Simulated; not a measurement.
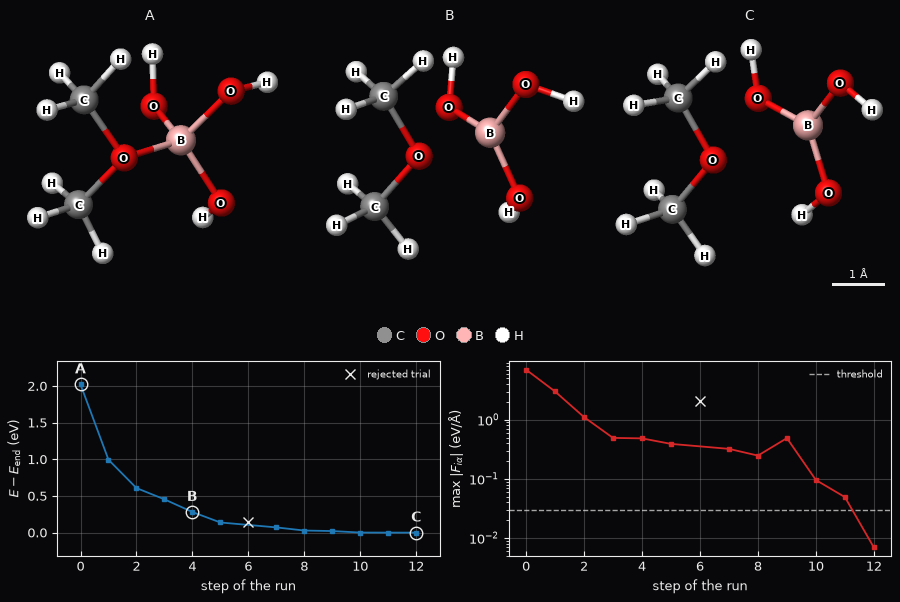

Frames of a relaxation of C2H9BO4 (coarse preliminary run), marked on the history of the run. Style: ball-and-stick. Shown at a tilt.

The start comes from a force field.

Theory: RKS PBE-D4/def2-SVP. Set-up: force threshold 0.03 eV/Å; at most 200 steps.

What happens along the run?

Answer. The energy falls by 2.022 eV in 11 accepted moves (12 points after the start). The largest force component goes from 7 to 0.0069 eV/Å. The line search rejected the trial step at point 6 of the run, counted from 0. The atom that moves furthest after the best rigid fit is an H atom (1.00 Å). Largest moves by element: H 1.00 Å, B 0.90 Å, O 0.46 Å, C 0.28 Å. Near-neighbour distances that change, for instance: B–O 1.451 → 2.672 Å, B–C 2.359 → 3.303 Å, B–C 2.420 → 3.305 Å, B–O 1.531 → 1.382 Å. Bonds break, among them: B–O (1.45 → 2.67 Å). Bond angles that change, for instance: O–B–O 107.1° → 120.6°, O–B–O 106.6° → 119.5°, C–O–C 107.2° → 113.1°. From step 0 to 4: an H atom moves most (0.71 Å), energy −1.740 eV. From step 4 to 12: the B atom moves most (0.51 Å), energy −0.281 eV.

Cost: the run behind this (16 atoms in its input) needed 14 s of wall time on 4 threads of Intel Xeon 6975P-C. Command: `dft run in.yaml --threads 4 --pin off --events-out ev --progress --plain --max-ram 11315MiB`. The host was shared, and the program was a development build.
